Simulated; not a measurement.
# C2H4BN: shift of H7 from C4 to C2, part 2 of 4

How high is the barrier for the shift of H7 from C4 to C2? Relax the two ends, then run a nudged elastic band between them. SMILES of the start: B#CNC.

RKS BHLYP/6-31G*.

**5. Images and barrier**

Images 0 and 10 are the ends. Energies count from image 0; the path length is the program's own measure over all atoms.

| image | path (Å) | energy (eV) | H7–C4 (Å) | H7–C2 (Å) | band force (eV/Å) |
| --- | --- | --- | --- | --- | --- |
| 0 | 0.000 | 0.0000 | 1.08 | 2.55 | - |
| 1 | 0.472 | 0.0048 | 1.08 | 2.54 | 0.021 |
| 2 | 0.944 | 0.0567 | 1.08 | 2.37 | 0.012 |
| 3 | 1.414 | 1.1676 | 1.18 | 1.82 | 0.005 |
| 4* | 1.885 | 2.8398 | 1.58 | 1.35 | 0.003 |
| 5 | 2.223 | 1.9021 | 1.91 | 1.14 | 0.001 |
| 6 | 2.560 | 0.8384 | 2.21 | 1.08 | 0.001 |
| 7 | 2.898 | 0.1905 | 2.41 | 1.08 | 0.001 |
| 8 | 3.236 | -0.1899 | 2.53 | 1.08 | 0.001 |
| 9 | 3.573 | -0.4014 | 2.61 | 1.08 | 0.000 |
| 10 | 3.911 | -0.4702 | 2.70 | 1.08 | - |

The star marks the climbing image.

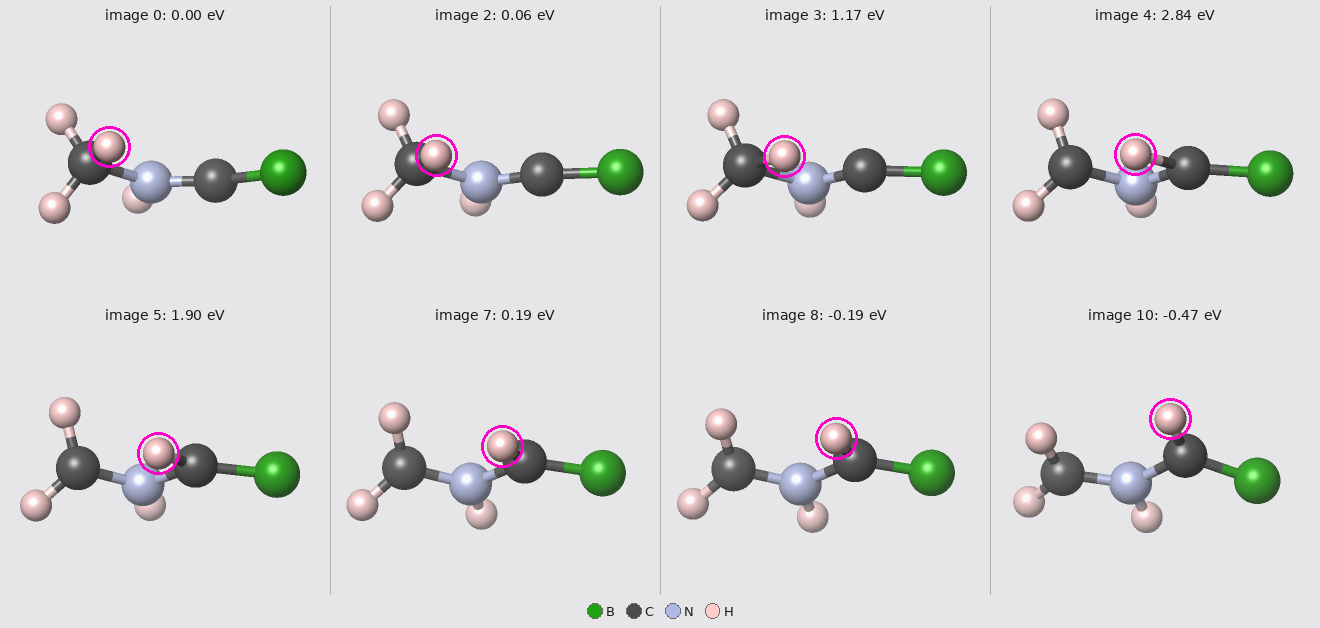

The images of the last band, seen from a free direction. Ringed: H7. Sticks join atoms closer than a bonding distance in each image.

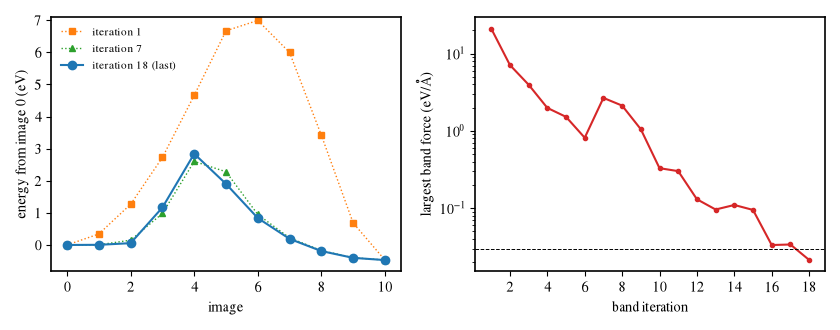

Left: energy of each image for early iterations and the last one (lines only join the points; early values far above the last band run off the scale). Right: the largest band force by iteration, with the threshold dashed.

The top of the band by iteration:

| iteration | highest image above image 0 (eV) | largest band force (eV/Å) |
| --- | --- | --- |
| 1 | 6.9931 | 21.036 |
| 3 | 3.1827 | 3.952 |
| 5 | 2.5447 | 1.517 |
| 7 | 2.6032 | 2.668 |
| 9 | 2.9551 | 1.049 |
| 11 | 2.8463 | 0.301 |
| 13 | 2.8404 | 0.096 |
| 15 | 2.8403 | 0.095 |
| 17 | 2.8398 | 0.034 |
| 18 | 2.8398 | 0.021 |

The band as a trajectory file:

```xyz
8
image=0 dE=0.0000
B     2.659   -0.867   -0.071
C     1.420   -0.124   -0.432
N     0.242    0.332   -0.488
C    -0.878   -0.025    0.387
H    -0.003    1.020   -1.195
H    -1.233    0.860    0.907
H    -0.520   -0.758    1.097
H    -1.689   -0.439   -0.205
8
image=1 dE=0.0048
B     2.807   -0.717   -0.310
C     1.380   -0.305   -0.326
N     0.265    0.287   -0.406
C    -0.929   -0.020    0.385
H     0.128    1.044   -1.071
H    -1.312    0.890    0.836
H    -0.645   -0.729    1.150
H    -1.693   -0.449   -0.257
8
image=2 dE=0.0567
B     2.809   -0.595   -0.251
C     1.362   -0.267   -0.198
N     0.238    0.259   -0.445
C    -0.940   -0.021    0.372
H     0.125    0.908   -1.217
H    -1.179    0.828    1.005
H    -0.611   -0.855    0.977
H    -1.805   -0.257   -0.245
8
image=3 dE=1.1676
B     2.688   -0.558   -0.259
C     1.232   -0.331   -0.040
N     0.191    0.263   -0.461
C    -0.978   -0.039    0.356
H     0.207    0.892   -1.252
H    -1.191    0.787    1.034
H    -0.261   -0.824    0.878
H    -1.888   -0.190   -0.255
8
image=4 dE=2.8398
B     2.618   -0.542   -0.276
C     1.111   -0.387    0.069
N     0.134    0.249   -0.463
C    -1.069   -0.004    0.314
H     0.224    0.874   -1.256
H    -1.192    0.787    1.048
H     0.134   -0.871    0.862
H    -1.960   -0.108   -0.298
8
image=5 dE=1.9021
B     2.558   -0.526   -0.295
C     1.071   -0.394    0.136
N     0.074    0.243   -0.459
C    -1.105    0.114    0.233
H     0.194    0.824   -1.283
H    -1.165    0.712    1.122
H     0.375   -0.923    0.863
H    -2.002   -0.051   -0.317
8
image=6 dE=0.8384
B     2.509   -0.514   -0.278
C     1.064   -0.376    0.182
N     0.044    0.237   -0.447
C    -1.138    0.254    0.158
H     0.185    0.726   -1.324
H    -1.163    0.584    1.176
H     0.538   -0.975    0.917
H    -2.039    0.064   -0.383
8
image=7 dE=0.1905
B     2.484   -0.487   -0.272
C     1.065   -0.370    0.215
N     0.029    0.223   -0.424
C    -1.160    0.339    0.116
H     0.182    0.611   -1.348
H    -1.204    0.422    1.184
H     0.654   -0.984    1.002
H    -2.049    0.247   -0.473
8
image=8 dE=-0.1899
B     2.468   -0.455   -0.282
C     1.071   -0.382    0.251
N     0.022    0.182   -0.399
C    -1.175    0.356    0.081
H     0.189    0.494   -1.348
H    -1.291    0.285    1.146
H     0.739   -0.928    1.121
H    -2.022    0.448   -0.569
8
image=9 dE=-0.4014
B     2.433   -0.438   -0.335
C     1.078   -0.398    0.297
N     0.019    0.130   -0.370
C    -1.192    0.337    0.044
H     0.211    0.395   -1.328
H    -1.404    0.177    1.084
H     0.816   -0.817    1.256
H    -1.961    0.614   -0.649
8
image=10 dE=-0.4702
B     2.362   -0.480   -0.420
C     1.088   -0.399    0.356
N     0.025    0.100   -0.328
C    -1.208    0.312    0.008
H     0.253    0.349   -1.283
H    -1.530    0.074    1.004
H     0.893   -0.679    1.379
H    -1.884    0.722   -0.716
```

**6. Frequencies at the highest image**

The geometry is the highest inner image of the first converged band.

The input, input.yaml:

```yaml
crystal:
  periodic: [false, false, false]
  atoms:
    - { symbol: B, position_ang: [2.617877, -0.542211, -0.275891] }
    - { symbol: C, position_ang: [1.111272, -0.386685, 0.069022] }
    - { symbol: "N", position_ang: [0.1336, 0.249212, -0.462868] }
    - { symbol: C, position_ang: [-1.068825, -0.003608, 0.314194] }
    - { symbol: H, position_ang: [0.223599, 0.874141, -1.255953] }
    - { symbol: H, position_ang: [-1.191869, 0.787315, 1.047633] }
    - { symbol: H, position_ang: [0.134358, -0.870647, 0.862196] }
    - { symbol: H, position_ang: [-1.960012, -0.107529, -0.298332] }
basis:
  gaussian: { orbitals: "6-31G*" }
hamiltonian:
  xc: { name: BHLYP }
phonons: {}
```

Started as:

```console
> dft run input.yaml --threads 1 --pin off --max-ram 2048MiB --backend cpu --events-out ev --progress --plain --runs-dir out
```

The program printed, shortened:

```text
Warning: RAYON_NUM_THREADS=1 ignored (pool sized by the plan → 1); use --threads N
[...]
Functional definition: BHLYP
[...]
786 factors; integrals over basis functions are off by at most 3.9e-4 eV
[...]
mean field -4294.20217661 eV, -157.8090192757 hartree, gradient 7.9e-5 eV, S^2 0.000000; 0 other end points of the search recorded, 0 dependent functions left out
[...]
reference -4294.20231577 eV, -157.8090243897 hartree; 14, 14 occupied and 54, 54 virtual orbitals, 786 factors
[...]
786 factors; integrals over basis functions are off by at most 3.9e-4 eV
[...]
WARN: phonons: modes at or below zero, which the zero-point energy, F, S and C_V leave out: 1, the lowest at -2039.86 cm⁻¹. A minimum has none, and a first-order saddle one
[...]
Atom 4 at     0.223599     0.874141    -1.255953 Å, force     0.000253     0.000047     0.000115 eV/Å
Atom 5 at    -1.191869     0.787315     1.047633 Å, force    -0.000460    -0.000552    -0.000099 eV/Å
Atom 6 at     0.134358    -0.870647     0.862196 Å, force    -0.001063     0.000396    -0.000122 eV/Å
Atom 7 at    -1.960012    -0.107529    -0.298332 Å, force     0.000345    -0.000235     0.000066 eV/Å
Dipole moment:    -0.414067     0.484253    -0.235578 e Å
Vibrations: -2039.86 180.69 197.20 402.49 676.99 841.97 938.69 959.65 1107.57 1228.84 1282.47 1381.51 1551.43 1751.09 1998.10 3166.18 3244.18 3597.59 cm⁻¹, zero-point energy 1.519219 eV
```

Run time: 75 s. Hardware: 1 thread of Arm Neoverse V1, shared host; peak memory 0.12 GiB.

Of 18 modes, 1 is imaginary by more than 30 cm⁻¹ (2040i cm⁻¹).

(Continued in part 3 of 4.)
